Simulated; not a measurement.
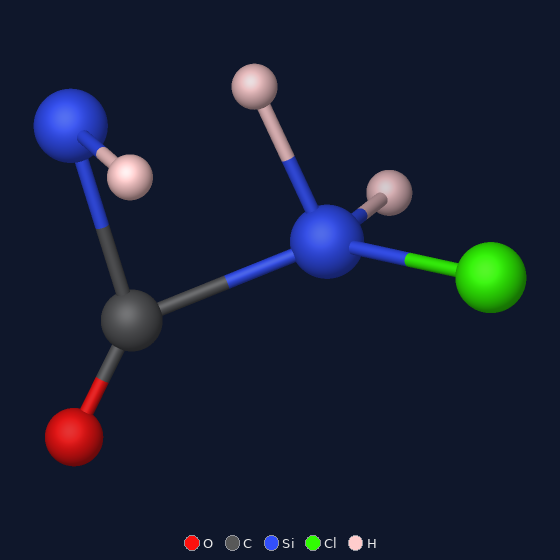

Starting geometry of the run.

Input file:

```yaml
crystal:
  periodic: [false, false, false]
  atoms:
    - {symbol: O, position_ang: [1.080246, -2.131454, 0.301109]}
    - {symbol: C, position_ang: [0.640378, -1.023790, 0.369260]}
    - {symbol: Si, position_ang: [1.192090, 0.662912, 1.176325]}
    - {symbol: Si, position_ang: [-0.900665, -0.091574, -0.306890]}
    - {symbol: Cl, position_ang: [-1.084609, 0.536990, -2.236386]}
    - {symbol: H, position_ang: [-0.339507, 1.177528, 0.511312]}
    - {symbol: H, position_ang: [1.735431, 0.959793, -0.217618]}
    - {symbol: H, position_ang: [-2.231164, -0.147506, 0.347187]}
basis:
  gaussian: {orbitals: def2-SVP}
hamiltonian: {xc: {name: revPBE}, dispersion: d4}
md: {timestep: 1 fs, n_steps: 30, ensemble: nvt_langevin, temperature: 300, initial_velocities: maxwell_boltzmann, friction: 0.01, seed: 877}
```

Command:

```sh
dft run in.yaml --threads 2 --pin off --events-out ev --progress --plain --max-ram 4352MiB
```

What the program printed (its end):

```
mean field -31391.60304561 eV, -1153.6201339333 hartree, gradient 1.8e-5 eV, S^2 0.000000; 1 other end points of the search recorded, 0 dependent functions left out
the calculation of the forces begins
reference -31391.60308517 eV, -1153.6201353873 hartree; 31, 31 occupied and 66, 66 virtual orbitals, 1062 factors
md step    30: t =    30.00 fs  T =   206.8 K  F+E_penalty+E_count = -31392.27762911 eV  E_kin = 0.213809 eV  (32 SCF iters, 3 dispersion substeps)
Total energy: -31392.27766868 eV, -1153.6449258740 hartree
Atom 0 at     1.047463    -2.203790     0.206046 Å, force    -0.123196     1.158454     0.297001 eV/Å
Atom 1 at     0.638855    -1.061027     0.358155 Å, force     0.014682    -0.248071    -0.073894 eV/Å
Atom 2 at     1.161749     0.698316     1.268659 Å, force     0.085532    -0.345710    -0.347708 eV/Å
Atom 3 at    -0.926828    -0.082906    -0.256885 Å, force     0.786287     0.127814    -0.378443 eV/Å
Atom 4 at    -1.027664     0.516002    -2.276246 Å, force    -0.052957     0.034436     0.613502 eV/Å
Atom 5 at    -0.386426     1.233635     0.772742 Å, force    -0.486877    -0.693629    -0.286547 eV/Å
Atom 6 at     1.423068     1.182360    -0.181748 Å, force     0.439073    -0.151275     0.000106 eV/Å
Atom 7 at    -2.239021    -0.221014     0.383141 Å, force    -0.662544     0.117981     0.175985 eV/Å
Dipole moment:    -0.318438     0.247565     0.080644 e Å
```

The calculation finished and met its thresholds.

Timing: the calculation behind this (8 atoms in its input) took 41 s (wall time) on 2 threads of AMD EPYC 9R14. The host was shared, so the time is rough. The program was a development build.
